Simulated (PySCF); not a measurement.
Run report: Ge30H44, excited-state calculation

The run: excited-state calculation of Ge30H44. Method and program: TDDFT PBE/def2-SVP, vertical, gas phase, core orbitals frozen in the response (PySCF 2.14.0).

The geometry comes from this level: GFN1-xTB.

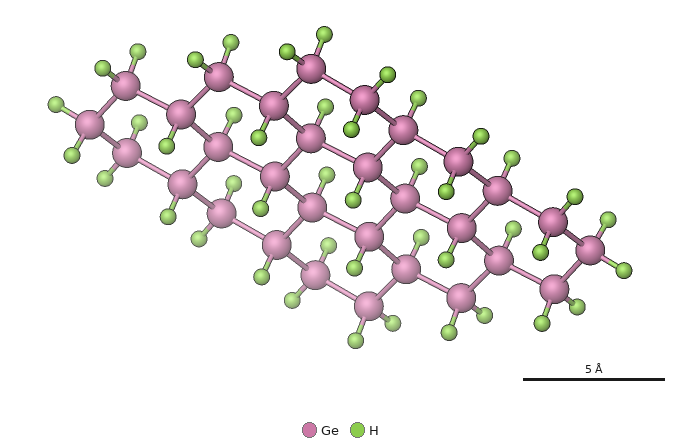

Figure 1. The structure (ball-and-stick view, seen at a tilt). Sticks mark near contacts.

## Input file
```
{"job": {"kind": "uv", "basis": "def2-SVP", "grid": 1, "kgrid": 0, "vcut": null, "nstates": 6, "ntriplets": 2, "tda": false, "delta": ["ip_vertical"], "pop": true, "xc": "PBE"}, "charge": 0, "multiplicity": 1}
Ge    -2.037138     1.170857    -0.276777
Ge    -4.085456     2.357989     0.257453
Ge    -6.046245     1.130323    -0.357008
Ge    -6.131973    -1.175374     0.274701
Ge    -4.079288    -2.355218    -0.260188
Ge    -2.040231    -1.177315     0.308924
Ge     4.084576     4.722503    -0.276718
Ge     2.045211     5.801612     0.356808
Ge     0.001170     4.718468    -0.257502
Ge     0.004245     2.350271     0.274791
Ge     2.039158     1.178033    -0.311796
Ge     4.078215     2.354652     0.257476
Ge     6.132278     1.175931    -0.275963
Ge     2.037376    -1.170213     0.274207
Ge     4.086021    -2.357279    -0.258668
Ge     6.045780    -1.129388     0.357390
Ge    -8.100443    -2.404855    -0.324348
Ge    -8.110158    -4.682429     0.331627
Ge    -6.132374    -5.812718    -0.324089
Ge    -4.083725    -4.722559     0.276682
Ge    -0.005150    -2.349191    -0.275975
Ge    -0.000936    -4.716214     0.259030
Ge     2.043965    -5.810023    -0.336258
Ge     4.010167    -4.674528     0.338631
Ge    -2.044223     5.810628     0.338893
Ge    -4.010045     4.675835    -0.337031
Ge     8.110660     4.682967    -0.329935
Ge     6.132612     5.812602     0.325950
Ge     8.100594     2.404997     0.325697
Ge    -2.043979    -5.801500    -0.354740
H     -2.019301     1.140061    -1.797082
H     -4.099155     2.349729     1.778325
H     -6.190019     1.205891    -1.857630
H     -7.290156     1.863447     0.087239
H     -6.133088    -1.148519     1.795020
H     -4.044473    -2.334806    -1.781678
H     -2.028088    -1.170796     1.828680
H      4.062909     4.739890    -1.797169
H      2.051705     5.962599     1.857378
H      2.031072     7.245807    -0.085420
H      0.014932     4.726147    -1.778488
H      0.024302     2.317231     1.795001
H      2.029665     1.171318    -1.831360
H      4.045448     2.335623     1.779360
H      6.136103     1.148374    -1.796236
H      2.019320    -1.137918     1.794481
H      4.100095    -2.350377    -1.779430
H      6.188343    -1.203182     1.858061
H      7.290045    -1.863122    -0.084264
H     -8.230358    -2.343781    -1.827537
H     -9.337135    -1.654756     0.106259
H     -8.219103    -4.744753     1.835645
H     -9.358382    -5.403297    -0.114850
H     -6.144620    -5.955397    -1.827538
H     -6.099955    -7.259259     0.105364
H     -4.062650    -4.736127     1.797293
H     -0.022796    -2.318640    -1.796058
H     -0.014044    -4.724045     1.779816
H      2.074534    -5.958420    -1.837810
H      2.033638    -7.249727     0.117564
H      4.123711    -4.774498     1.840135
H      5.262526    -5.385309    -0.114301
H     -2.073845     5.957683     1.840423
H     -2.034183     7.250699    -0.113558
H     -4.122355     4.776758    -1.838505
H     -5.262837     5.386171     0.115656
H      8.222584     4.748145    -1.833580
H      9.358435     5.402736     0.119473
H      6.143671     5.953643     1.829369
H      6.101224     7.259557    -0.101731
H      8.229168     2.342568     1.829131
H      9.337240     1.653848    -0.103403
H     -2.049835    -5.965919    -1.854985
H     -2.030929    -7.244679     0.090281
```

The first line tells a small driver script what to run in PySCF; the rest is the geometry in Å.

Launched with:
```bash
OMP_NUM_THREADS=8 python <driver script> task.json out
```

## Log
```
start: PBE on a coarse grid of 310038 points
cycle   1  E = -62319.2246994203  dE = -1.435e+01  |g| = 2.494e+00  |ddm| = 9.936e+00
cycle   2  E = -62318.9102430318  dE =  3.145e-01  |g| = 3.020e+00  |ddm| = 3.218e+00
cycle   3  E = -62319.7619203493  dE = -8.517e-01  |g| = 1.883e-01  |ddm| = 2.303e+00
cycle   4  E = -62319.7738630930  dE = -1.194e-02  |g| = 7.525e-02  |ddm| = 4.747e-01
cycle   5  E = -62319.7758993539  dE = -2.036e-03  |g| = 2.466e-02  |ddm| = 1.523e-01
cycle   6  E = -62319.7760504919  dE = -1.511e-04  |g| = 8.693e-03  |ddm| = 4.678e-02
final grid: 310038 points
cycle   7  E = -62319.7759592255  dE =  9.127e-05  |g| = 1.838e-02  |ddm| = 4.162e-02
cycle   8  E = -62319.7754673222  dE =  4.919e-04  |g| = 4.233e-02  |ddm| = 9.624e-02
cycle   9  E = -62319.7760552778  dE = -5.880e-04  |g| = 3.019e-03  |ddm| = 7.051e-02
cycle  10  E = -62319.7760668666  dE = -1.159e-05  |g| = 7.340e-04  |ddm| = 6.213e-03
cycle  11  E = -62319.7760670698  dE = -2.032e-07  |g| = 1.073e-04  |ddm| = 1.336e-03
cycle  12  E = -62319.7760678832  dE = -8.134e-07  |g| = 5.533e-05  |ddm| = 2.837e-04
converged SCF energy = -62319.7760678832
Vertical ionisation energy (delta-SCF) = 6.9712 eV   <S^2> = 0.750

Static polarisability (au): isotropic 1201.630, principal 567.694 1293.895 1743.301

Singlet excitations
state   eV       nm        f      main configurations
  1   3.2863    377.3   0.50896   H->L 0.95
  2   3.3655    368.4   0.20032   H-1->L 0.95
  3   3.4380    360.6   0.00001   H-2->L 1.00
  4   3.5900    345.4   0.00000   H->L+1 0.91
  5   3.5910    345.3   0.00000   H->L+2 0.92
  6   3.6732    337.5   0.00000   H-1->L+1 0.98

Triplet excitations (Tamm-Dancoff, eV): 3.0916 3.1751
```

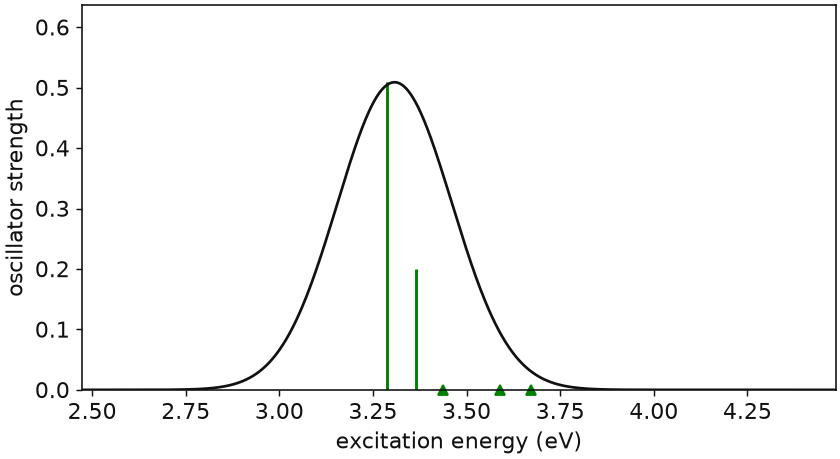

Figure 2. Computed excitations as sticks (degenerate states added up, dark ones marked on the axis), with a Gaussian envelope of 0.35 eV full width at half maximum, scaled to the tallest. Of the 6 states the lowest lies at 3.29 eV (f = 0.509); the strongest line is at 3.29 eV, or 377 nm (f = 0.509).

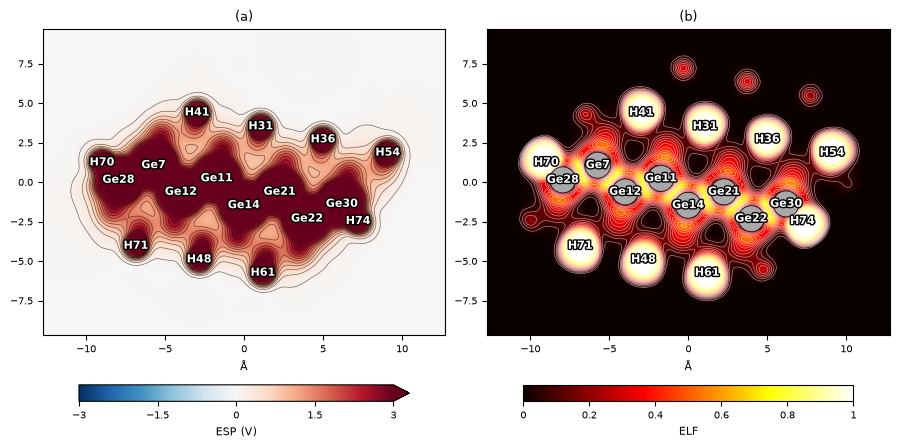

Figure 3. (a) electrostatic potential; (b) ELF on the plane of atoms Ge14, Ge21 and Ge22. Grey discs, where drawn, cover atomic cores. The section cuts through Ge and H sites. Ge–H (1.51 Å): the ELF climbs to about 1 towards the hydrogen, as it does in any bond to H. Ge–Ge (2.43 Å): the ELF peaks at about 0.80 between the atoms, which marks a covalent bond. The potential has no marked negative region in this plane.

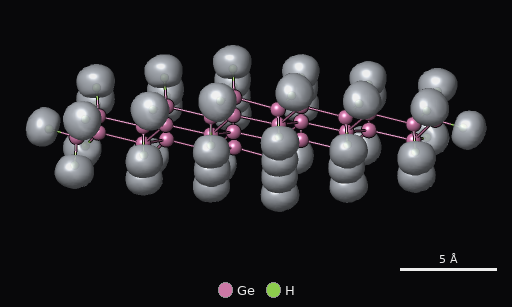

Figure 4. Isosurface of the electron localisation function at 0.85 (grey), seen from the side. Only the valence region is drawn (cores and ρ < 0.01 e/Å³ removed). Values along some short contacts: Ge–Ge (2.37 Å): the ELF peaks at about 0.80 between the atoms (a shared electron pair). Ge–H (1.51 Å): the ELF climbs to about 1 towards the hydrogen.

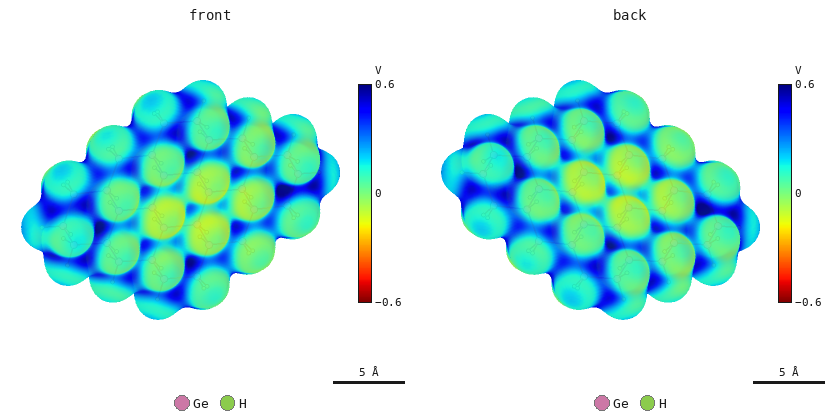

Figure 5. The electrostatic potential painted on the density surface at 0.001 e/bohr³, seen at a tilt and from behind; the colour scale runs from red (negative) to blue (positive). Its dipole moment is zero.

## Summary

- outcome: converged
- total energy: −62319.776068 hartree
- HOMO: −5.81 eV
- LUMO: −2.67 eV
- dipole moment: 0.01 D
- mean polarisability: 1201.63 a.u.
- vertical ionisation energy: 6.97 eV
- lowest singlet excitation: 3.29 eV
- hardware: 8 CPU threads, shared host
- wall time: 3.2 min (CPU time 11 min)
- peak memory: 5.4 GiB

## Remarks

Spin–orbit coupling is left out, which matters for the heavy atoms.

Hardware: 8 threads of Arm Neoverse N1. The machine was shared with other jobs.
